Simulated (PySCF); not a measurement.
**Geometry relaxation of C₄H₉F**

System: C₄H₉F.
Method: PBE0-D3(BJ)/def2-SVP geometry optimisation from a GFN2-xTB Hessian, gas phase (PySCF 2.14.0).

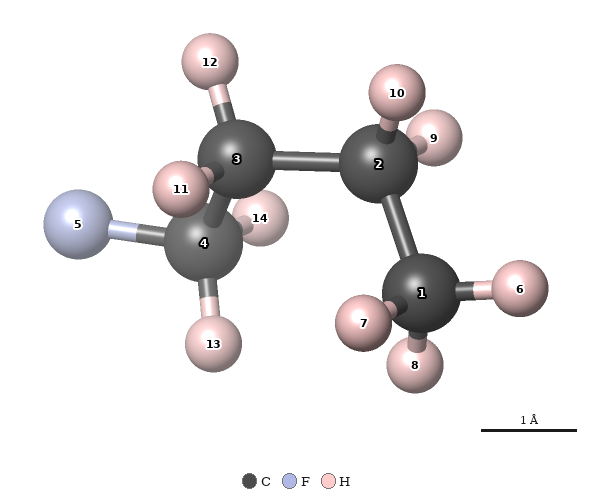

Fig. 1: The structure as given in the input (ball-and-stick view, seen at a tilt; atoms are numbered from 1 in the order of the input). Bond lengths as drawn: C–C 1.52 to 1.53 Å, C–F 1.38 Å and C–H 1.09 to 1.10 Å.

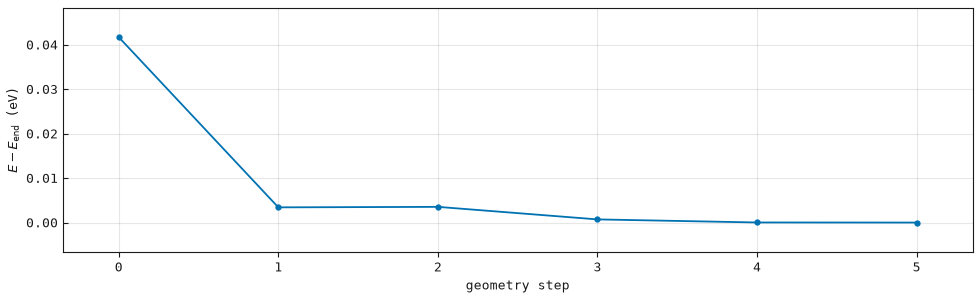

Fig. 2: Progress of the relaxation, step by step (steps are counted from 0).

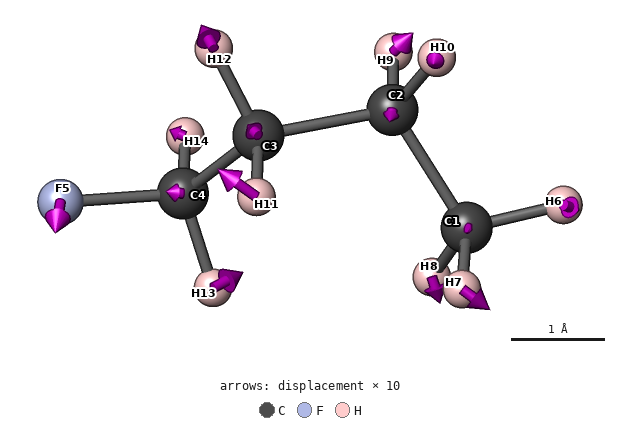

Fig. 3: The starting structure with the displacements as pink arrows, magnified 10 times (ball-and-stick view, seen at a tilt). The two geometries are laid on each other by the best rigid fit. The largest move after the best rigid fit is that of H11, 0.054 Å. Largest moves by element: H 0.054 Å, F 0.049 Å, C 0.023 Å. Among the contacts that change: C1–H6 1.087 → 1.100 Å, C4–H14 1.095 → 1.105 Å, C3–C4 1.522 → 1.512 Å. Among the angles that change: H13–C4–H14 110.0° → 107.9°, H9–C2–H10 107.6° → 105.5°. The energy falls by 0.042 eV in 5 geometry steps. Largest force component: 0.71 eV/Å at the start, 0.008 eV/Å at the end. (Atoms are counted from 1 in the order of the input.)

These pictures come from the run below.

Input file
```
{"job": {"kind": "geom", "xc": "PBE0", "basis": "def2-SVP", "d3": "d3bj", "grid": 1, "maxiter": 40}, "charge": 0, "multiplicity": 1}
C      1.629439     0.332664     0.096040
C      0.617831    -0.585183    -0.581303
C     -0.797418    -0.010200    -0.597824
C     -1.401824     0.096741     0.794835
F     -2.719881     0.482172     0.707756
H      2.633470    -0.070095    -0.014007
H      1.607594     1.321921    -0.355409
H      1.420321     0.432131     1.157931
H      0.609909    -1.553854    -0.076579
H      0.929351    -0.753675    -1.614168
H     -0.791033     0.979141    -1.059704
H     -1.444362    -0.654811    -1.196931
H     -0.901106     0.852324     1.406990
H     -1.392970    -0.869748     1.310207
```

The first line tells a small driver script what to run in PySCF; the rest is the geometry in Å.

Run as:
```bash
OMP_NUM_THREADS=1 python <driver script> task.json out
```

Log
```
step      E/eV     max force
  0     -6999.00677   0.8341
  1     -6999.04505   0.2316
  2     -6999.04494   0.2525
  3     -6999.04776   0.0929
  4     -6999.04845   0.0454
  5     -6999.04847   0.0108
```

Trajectory as extended XYZ (Å, eV, eV/Å), 6 frames, from step=0 to step=5
```
14
Properties=species:S:1:pos:R:3:forces:R:3 step=0 energy=-6999.00677
C     1.6294    0.3327    0.0960   -0.3350  -0.5180  -0.2970
C     0.6178   -0.5852   -0.5813   -0.1590   0.6990   0.1470
C    -0.7974   -0.0102   -0.5978    0.2600  -0.3440   0.7140
C    -1.4018    0.0967    0.7948   -0.4620   0.1800  -0.5770
F    -2.7199    0.4822    0.7078   -0.1600   0.0820  -0.1060
H     2.6335   -0.0701   -0.0140    0.4580  -0.0890   0.0290
H     1.6076    1.3219   -0.3554    0.0390   0.4620  -0.1460
H     1.4203    0.4321    1.1579   -0.0090   0.1210   0.4750
H     0.6099   -1.5539   -0.0766    0.0180  -0.4040   0.0680
H     0.9294   -0.7537   -1.6142    0.1010  -0.1700  -0.2970
H    -0.7910    0.9791   -1.0597   -0.0710   0.3180  -0.1900
H    -1.4444   -0.6548   -1.1969   -0.2690  -0.1330  -0.1670
H    -0.9011    0.8523    1.4070    0.3340   0.0620   0.1970
H    -1.3930   -0.8697    1.3102    0.2540  -0.2650   0.1520
14
Properties=species:S:1:pos:R:3:forces:R:3 step=1 energy=-6999.04505
C     1.6350    0.3397    0.0972    0.0530   0.0960   0.0590
C     0.6192   -0.5676   -0.5783   -0.0150  -0.1740  -0.0110
C    -0.8100   -0.0366   -0.5853   -0.0940   0.0940  -0.1110
C    -1.4270    0.0943    0.7879    0.0840   0.1320   0.1700
F    -2.7116    0.5830    0.6936    0.1760  -0.1050   0.0160
H     2.6562   -0.0606   -0.0007   -0.0300   0.0030  -0.0070
H     1.6292    1.3470   -0.3532    0.0050  -0.0360   0.0180
H     1.4394    0.4610    1.1754    0.0040  -0.0040  -0.0470
H     0.6349   -1.5651   -0.0972    0.0080   0.0720  -0.0430
H     0.9291   -0.7403   -1.6234   -0.0250   0.0040   0.0430
H    -0.8430    0.9533   -1.0795   -0.0030  -0.0770   0.0540
H    -1.4569   -0.7031   -1.1820    0.0420   0.0330   0.0070
H    -0.8392    0.7849    1.4288   -0.1620  -0.1150  -0.1190
H    -1.4559   -0.8904    1.2944   -0.0440   0.0790  -0.0270
14
Properties=species:S:1:pos:R:3:forces:R:3 step=2 energy=-6999.04494
C     1.6332    0.3143    0.1129    0.0570   0.1090   0.0160
C     0.6121   -0.5654   -0.5942    0.0280  -0.1630  -0.0030
C    -0.8122   -0.0220   -0.5907   -0.0410   0.0890  -0.1210
C    -1.4142    0.1217    0.7881    0.0740  -0.2260   0.0850
F    -2.7416    0.4558    0.6949   -0.0390   0.0340   0.0020
H     2.6511   -0.0980    0.0191   -0.0590   0.0130  -0.0030
H     1.6482    1.3327   -0.3160   -0.0030  -0.0860   0.0350
H     1.4250    0.4162    1.1912    0.0040  -0.0150  -0.0540
H     0.6178   -1.5770   -0.1407   -0.0060   0.1130  -0.0340
H     0.9244   -0.7149   -1.6426   -0.0180   0.0210   0.0570
H    -0.8451    0.9620   -1.0960   -0.0010  -0.0790   0.0350
H    -1.4700   -0.6910   -1.1736    0.0440   0.0280   0.0480
H    -0.9022    0.8992    1.3787    0.0040   0.0420   0.0090
H    -1.3272   -0.8340    1.3469   -0.0460   0.1190  -0.0730
14
Properties=species:S:1:pos:R:3:forces:R:3 step=3 energy=-6999.04776
C     1.6400    0.3294    0.0980   -0.0070  -0.0200   0.0080
C     0.6147   -0.5689   -0.5813   -0.0010   0.0560  -0.0120
C    -0.8083   -0.0193   -0.5864    0.0210  -0.0370   0.0370
C    -1.4227    0.1005    0.7901    0.0010   0.0170  -0.0730
F    -2.7327    0.4964    0.6909   -0.0830   0.0410  -0.0080
H     2.6545   -0.0867    0.0063    0.0030   0.0030   0.0030
H     1.6507    1.3338   -0.3546    0.0010   0.0120  -0.0060
H     1.4371    0.4547    1.1731    0.0040   0.0020   0.0000
H     0.6194   -1.5629   -0.1022    0.0000  -0.0420   0.0130
H     0.9222   -0.7423   -1.6250    0.0040  -0.0040  -0.0110
H    -0.8323    0.9710   -1.0707   -0.0040   0.0290  -0.0210
H    -1.4598   -0.6757   -1.1855   -0.0130  -0.0120  -0.0060
H    -0.8911    0.8390    1.4109    0.0530   0.0360   0.0390
H    -1.3924   -0.8693    1.3143    0.0200  -0.0810   0.0380
14
Properties=species:S:1:pos:R:3:forces:R:3 step=4 energy=-6999.04845
C     1.6361    0.3322    0.1015   -0.0150  -0.0250  -0.0160
C     0.6166   -0.5693   -0.5826   -0.0090   0.0200   0.0100
C    -0.8098   -0.0280   -0.5881    0.0090  -0.0080   0.0200
C    -1.4205    0.1018    0.7891   -0.0200   0.0370  -0.0170
F    -2.7226    0.5311    0.6927    0.0120  -0.0050   0.0010
H     2.6534   -0.0740    0.0028    0.0170  -0.0040  -0.0010
H     1.6366    1.3400   -0.3431    0.0010   0.0210  -0.0080
H     1.4368    0.4466    1.1777   -0.0030   0.0050   0.0190
H     0.6266   -1.5664   -0.1076    0.0020  -0.0110   0.0020
H     0.9261   -0.7366   -1.6267    0.0030  -0.0050  -0.0120
H    -0.8401    0.9594   -1.0802   -0.0010   0.0050   0.0000
H    -1.4592   -0.6923   -1.1811   -0.0080  -0.0030  -0.0080
H    -0.8687    0.8266    1.4120    0.0050  -0.0070   0.0000
H    -1.4120   -0.8716    1.3113    0.0080  -0.0190   0.0120
14
Properties=species:S:1:pos:R:3:forces:R:3 step=5 energy=-6999.04847
C     1.6364    0.3326    0.1000    0.0040   0.0030   0.0030
C     0.6161   -0.5690   -0.5821    0.0000  -0.0020  -0.0030
C    -0.8097   -0.0270   -0.5873   -0.0030  -0.0010  -0.0010
C    -1.4216    0.1006    0.7893    0.0070   0.0020   0.0080
F    -2.7233    0.5291    0.6933    0.0010   0.0010   0.0020
H     2.6536   -0.0768    0.0069   -0.0020   0.0000  -0.0020
H     1.6415    1.3389   -0.3495   -0.0010  -0.0020   0.0000
H     1.4343    0.4538    1.1758    0.0010  -0.0010  -0.0040
H     0.6262   -1.5659   -0.1061   -0.0010  -0.0010   0.0000
H     0.9252   -0.7384   -1.6264   -0.0020   0.0000   0.0000
H    -0.8389    0.9616   -1.0773    0.0000   0.0020  -0.0010
H    -1.4596   -0.6890   -1.1829   -0.0010   0.0000   0.0000
H    -0.8692    0.8235    1.4140   -0.0040  -0.0030  -0.0030
H    -1.4117   -0.8745    1.3100    0.0000   0.0010   0.0000
```

Summary

- outcome: converged
- total energy: −257.210289 hartree
- hardware: 1 CPU thread, shared host
- wall time: 25 s
- peak memory: 0.46 GiB

Hardware used: one thread of Arm Neoverse V1. The machine was shared with other jobs.
